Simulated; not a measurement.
# PO2 (phosphorus dioxide): U-r2SCAN/STO-3G

What is the electronic atomisation energy of PO2 (phosphorus dioxide) at U-r2SCAN/STO-3G? 

Program for the calculation: unnamed code.

## 1. The molecule

The species is PO2 (3 atoms), meant as a doublet with charge 0. As SMILES, `[O]P=O`. The coordinates come from a GFN2-xTB relaxation.

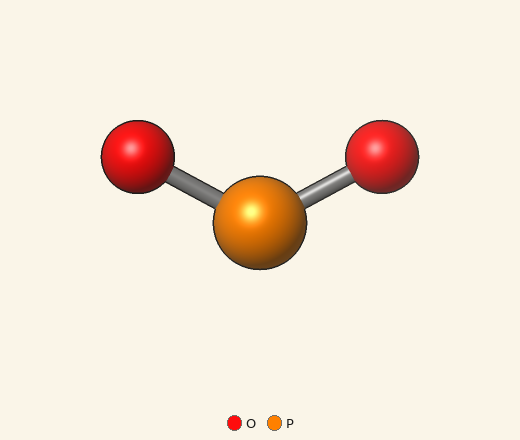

The structure, seen from a chosen angle (oxygen red, phosphorus orange).

## 2. A single-point energy at U-r2SCAN/STO-3G

The input, input.yaml:

```yaml
crystal:
  periodic: [false, false, false]
  atoms:
    - symbol: O
      position_ang: [0.331710, 1.226310, 0.317670]
    - symbol: P
      position_ang: [-0.403940, 0.077030, -0.212130]
    - symbol: O
      position_ang: [0.072230, -1.303340, -0.105540]
basis:
  gaussian: {orbitals: STO-3G}
magnetization: {spin_polarized: true, initial_magnetization: 1}
hamiltonian: {xc: {name: r2SCAN}}
accuracy: high
```

Run with:

```
dft run input.yaml --threads 1 --pin off --max-ram 2610MiB --events-out events.jsonl --progress --plain --runs-dir runs
```

Log:

```text
Warning: RAYON_NUM_THREADS=1 ignored (pool sized by the plan → 1); use --threads N
Functional definition: r2SCAN
  name "r2SCAN"
  parameter k0 = 0.174
  parameter k1 = 0.065
  parameter a1 = 4.9479
  exchange = r2scan_x(k0 = k0, k1 = k1, a1 = a1)
  correlation = r2scan_c
336 factors; integrals over basis functions are off by at most 2.4e-8 eV
mean field evaluation 1: about -13209.5242 eV, gradient 3.0e1 eV
mean field evaluation 2: about -13199.9445 eV, gradient 4.5e1 eV
mean field evaluation 4: about -13215.9501 eV, gradient 8.1e-1 eV
mean field evaluation 8: about -13215.9307 eV, gradient 1.2e-2 eV
mean field evaluation 16: about -13215.9307 eV, gradient 1.9e-7 eV
mean field -13215.93070155 eV, -485.6764952022 hartree, gradient 3.1e-8 eV, S^2 0.753279; 0 other end points of the search recorded, 0 dependent functions left out
reference -13215.93070187 eV, -485.6764952141 hartree; 16, 15 occupied and 3, 4 virtual orbitals, 336 factors
Total energy: -13215.93070187 eV, -485.6764952141 hartree
```

It took 3.9 s on 1 thread of Arm Neoverse V2, shared host; peak memory 0.2 GiB.

## 3. The O atom, same level

The input, in.yaml:

```yaml
crystal:
  periodic: [false, false, false]
  atoms:
    - {symbol: O, position_ang: [0.000000, 0.000000, 0.000000]}
basis:
  gaussian:
    orbitals: STO-3G
magnetization:
  spin_polarized: true
  initial_magnetization: 2
hamiltonian:
  xc: r2scan
accuracy: high
```

Run with:

```
dft run in.yaml --threads 1 --pin off --max-ram 2610MiB --events-out events.jsonl --progress --plain --runs-dir runs
```

Log:

```text
Warning: RAYON_NUM_THREADS=1 ignored (pool sized by the plan → 1); use --threads N
[... 7 set-up lines as earlier in the session ...]
15 factors; integrals over basis functions are off by at most 1.1e-9 eV
mean field evaluation 1: about -2014.0609 eV, gradient 2.7e-10 eV
mean field evaluation 2: about -2014.0576 eV, gradient 2.1e-10 eV
mean field evaluation 4: about -2014.0576 eV, gradient 0.0e0 eV
mean field -2014.05760635 eV, -74.0152518562 hartree, gradient 0.0e0 eV, S^2 2.000000; 0 other end points of the search recorded, 0 dependent functions left out
reference -2014.05760645 eV, -74.0152518597 hartree; 5, 3 occupied and 0, 2 virtual orbitals, 15 factors
Total energy: -2014.05760645 eV, -74.0152518597 hartree
```

Run time: 0.54 s. Hardware: 1 thread of Arm Neoverse V2, shared host; peak memory 0.091 GiB.

## 4. The P atom, same level

The input, job.yaml:

```yaml
crystal:
  periodic: [false, false, false]
  atoms:
    - symbol: P
      position_ang: [0.000000, 0.000000, 0.000000]
basis:
  gaussian:
    orbitals: STO-3G
magnetization:
  spin_polarized: true
  initial_magnetization: 3
hamiltonian:
  xc: r2scan
accuracy: high
```

Run the same way, it converges to -337.34474 Eh (log not shown).

## 5. What came out

Level: U-r2SCAN/STO-3G.

| quantity | value |
| --- | --- |
| molecule: total energy | -485.67650 Eh |
| molecule: ⟨S²⟩ | 0.753 |
| O atom: total energy | -74.01525 Eh |
| O atom: ⟨S²⟩ | 2.000 |
| P atom: total energy | -337.34474 Eh |
| P atom: ⟨S²⟩ | 3.750 |
| electronic atomisation energy | 8.198 eV |

What this shows: Taking the molecule apart into free atoms costs 8.20 eV (791 kJ/mol), before zero-point energy and without spin-orbit coupling. In a minimal basis such a difference can be off by several eV, whatever the method.
